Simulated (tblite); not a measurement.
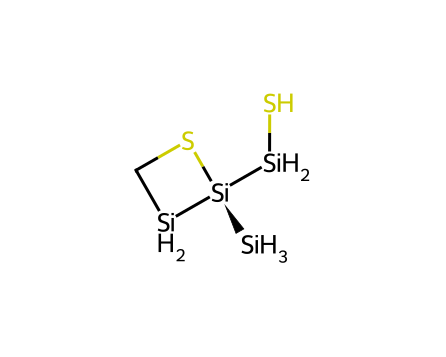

The picture comes from a calculation with tblite.

Skeletal drawing of a molecule.

### Transcribe the drawing into SMILES.

[SiH3][Si@@]1([SiH2]S)[SiH2]CS1

### Give the formula, hydrogens included.

CH10S2Si4.

### An optimisation with GFN2-xTB gave a structure of which point group?

C1.

The GFN2-xTB harmonic vibrations run behind this (17 atoms in its input) took 1.2 s on one thread of Arm Neoverse V1, with a peak memory of 0.18 GiB. The host was shared with other jobs.
